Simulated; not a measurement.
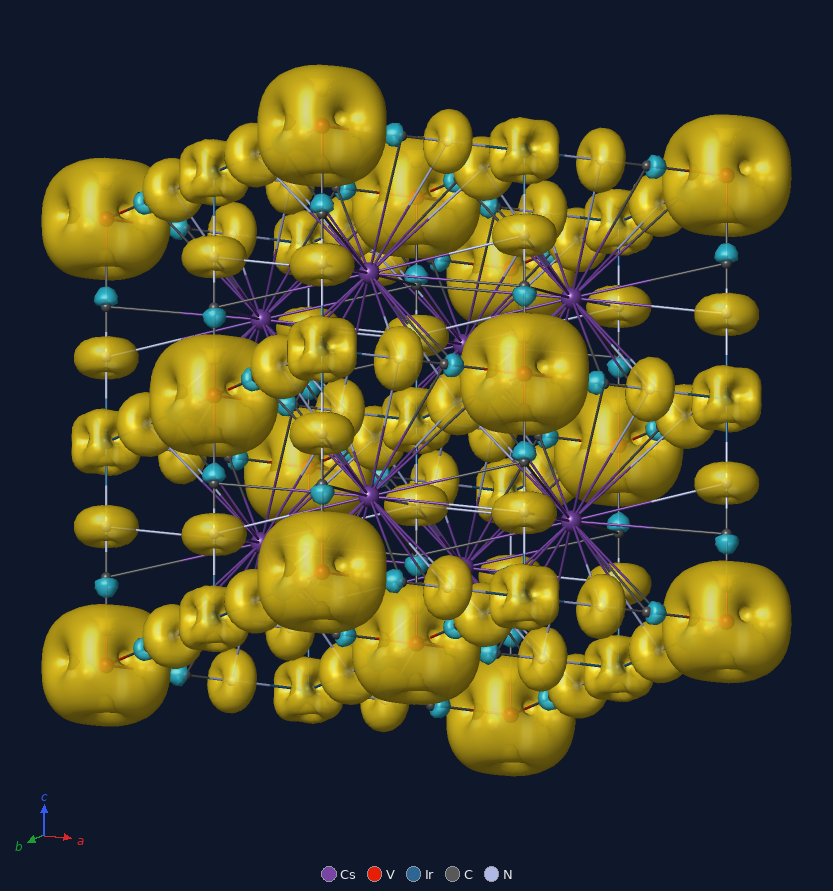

*Cs₂VIrC₆N₆. Isosurfaces of the spin density (up minus down) at +0.02 (yellow) and −0.02 e/Å³ (cyan), seen at an oblique angle. Sticks mark near contacts.*

Space group Fm-3m; a structure generated by program, which may or may not match a known phase; spin-polarised.

Level of theory: DFT PBE, scalar-relativistic, plane waves, PAW.

In a PAW calculation such maps are meaningful between the atoms, not at the nuclei.

Describe the spin distribution.

Answer. The largest spin moments sit on V: +1.0 μB (×4) in one cell of 64 atoms, with smaller moments on other sites: Ir (up to +0.07 μB): parallel main moments, as they must be, since the calculation's own cell holds one magnetic site. The cell of the calculation (16 atoms) carries 2.0 μB of net spin moment.

Time and hardware: the run behind this (16 atoms in its input, 3 SCF iterations) took 3.1 min on one thread of Intel Xeon Platinum 8259CL (Skylake/Cascade Lake), with a peak memory of 1.7 GiB. The host was shared, and the program was a development build.
